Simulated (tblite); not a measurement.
Energy and gradient calculation, with input and output: C₃H₄FGa

The run: energy and gradient calculation of C₃H₄FGa, SMILES FCC#[C][GaH2]. Method and program: IPEA1-xTB, U-SCC (tblite 0.8.0).

The geometry comes from this level: GFN2-xTB.

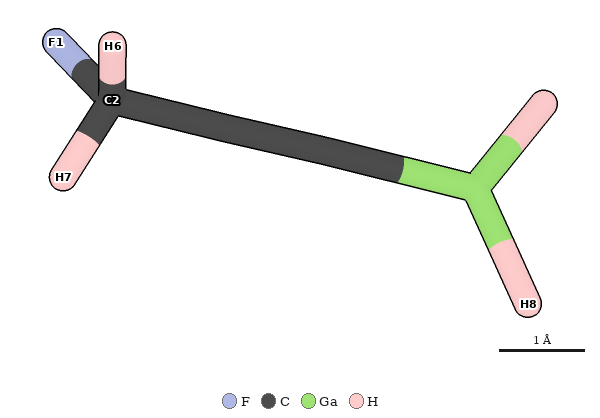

*The structure as given in the input (stick view, seen at a tilt; atoms are numbered from 1 in the order of the input). Sticks mark near contacts.*

## The input (job.py)
```python
import json
import numpy as np
from ase.io.zmatrix import parse_zmatrix
from tblite.ase import TBLite
from ase.units import Debye

molecule = parse_zmatrix("""
F
C 1 1.376301
C 2 1.453102 1 111.3621
C 3 1.212592 1 145.2333 2 -179.50822
Ga 4 1.958946 1 157.11289 2 177.77905
H 2 1.097634 1 106.91449 3 120.91485
H 2 1.097442 6 110.28866 1 -115.89096
H 5 1.562592 4 118.9586 6 97.90263
H 5 1.560099 8 120.92784 4 179.61164
""")
start = molecule.get_positions()

molecule.calc = TBLite(method="IPEA1-xTB", multiplicity=1, spin_polarization=1.0)
print(f"Energy: {molecule.get_potential_energy():.6f} eV")
print(f"Dipole: {np.linalg.norm(molecule.get_dipole_moment()) / Debye:.4f} D")
for a, q in zip(molecule, molecule.get_charges()):
    print(f"{a.symbol}{a.index + 1} {q:+.4f}")
print("Forces (eV/angstrom):")
for a, F in zip(molecule, molecule.get_forces()):
    print(f"{a.symbol:<2} {F[0]:11.6f} {F[1]:11.6f} {F[2]:11.6f}")
json.dump(dict(energy=molecule.get_potential_energy(), forces=molecule.get_forces().tolist(), dipole=molecule.get_dipole_moment().tolist(), charges=molecule.get_charges().tolist(),
               symbols=molecule.get_chemical_symbols(), start=start.tolist(), final=molecule.positions.tolist()), open("results.json", "w"))
```

Run on 1 thread of Arm Neoverse V1, 24 GiB of memory available, shared host.

Launch command:
```bash
python job.py
```

## The program's output
```
------------------------------------------------------------
  cycle        total energy    energy error   density error
------------------------------------------------------------
      1     -16.16078548178  -1.6411536E+01   3.5215639E-01
      2     -16.19114712424  -3.0361642E-02   2.2349315E-01
      3     -15.86920734682   3.2193978E-01   2.0927297E-01
      4     -16.20458278391  -3.3537544E-01   6.0367465E-02
      5     -16.23904195894  -3.4459175E-02   7.6107338E-03
      6     -16.23940740888  -3.6544994E-04   1.0493453E-03
      7     -16.23940992507  -2.5161956E-06   4.2516348E-04
      8     -16.23941181144  -1.8863614E-06   1.5229877E-04
      9     -16.23941182550  -1.4062376E-08   4.8646384E-05
     10     -16.23941183670  -1.1199873E-08   2.7413759E-06
------------------------------------------------------------

 total:                                   0.007 sec
Energy: -441.896904 eV
Dipole: 2.4524 D
F1 -0.2066
C2 +0.1039
C3 -0.0038
C4 -0.0675
Ga5 +0.1232
H6 +0.0738
H7 +0.0720
H8 -0.0482
H9 -0.0467
Forces (eV/angstrom):
F     0.054821    0.166788    0.018246
C     0.189524   -0.206117   -0.041518
C    -0.234851   -0.021430    0.025280
C     0.035928    0.084334   -0.004016
Ga    0.352195    0.790571   -0.013849
H    -0.018851   -0.006914   -0.211393
H    -0.047615   -0.030414    0.214284
H    -0.547151   -0.228450    0.325148
H     0.215999   -0.548368   -0.312183
```

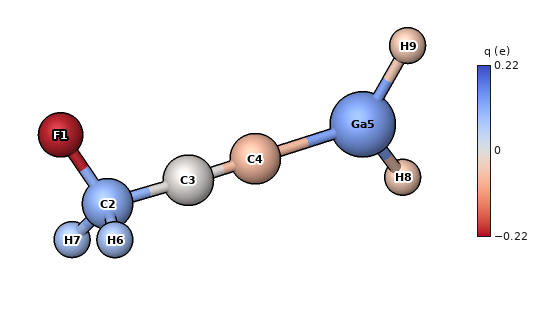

*Mulliken charges, as the colour of each atom (ball-and-stick view, seen at a tilt; atoms are numbered from 1 in the order of the input).*

By element: F −0.21, C −0.07 to +0.10, Ga +0.12 and H −0.05 to +0.07 e.

## Key numbers

| quantity | value |
| --- | --- |
| outcome | converged |
| total energy | −16.239412 hartree |
| largest force | 0.866 eV/Å |
| dipole moment | 2.45 D |
| wall time | 0.58 s |
| peak memory | 0.11 GiB |
